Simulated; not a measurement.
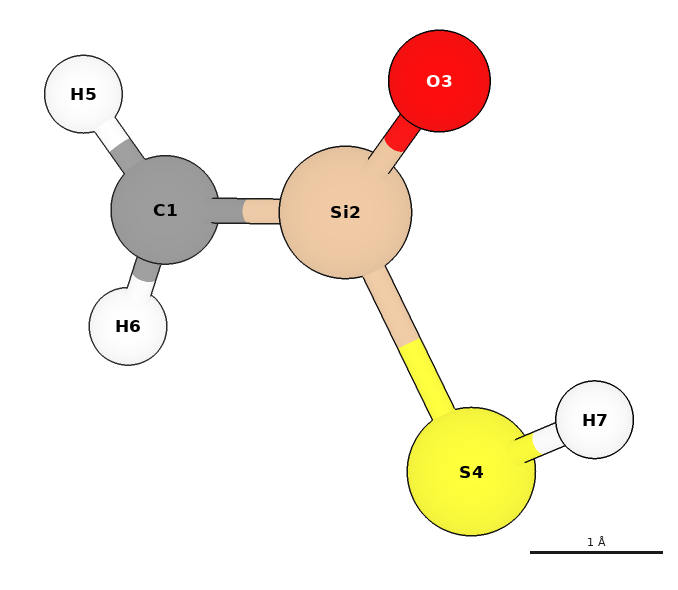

Numbered structure. Charge −1, singlet. Computed geometry: PBE0-D4/def2-TZVPD optimisation. No frequency run is at hand to confirm it as a minimum.

Give these bond angles: Si2–C1–H5, Si2–C1–H6, H5–C1–H6, C1–Si2–O3, C1–Si2–S4, O3–Si2–S4, Si2–S4–H7.

```csv
angle,degrees
Si2–C1–H5,122.6
Si2–C1–H6,120.8
H5–C1–H6,116.7
C1–Si2–O3,136.7
C1–Si2–S4,110.3
O3–Si2–S4,113.0
Si2–S4–H7,91.6
```

Run time: the PBE0-D4/def2-TZVPD relaxation behind this (7 atoms in its input) took 70 s (wall time) on 2 threads of Arm Neoverse V1. The host was shared, so the time is rough. The program was a development build.
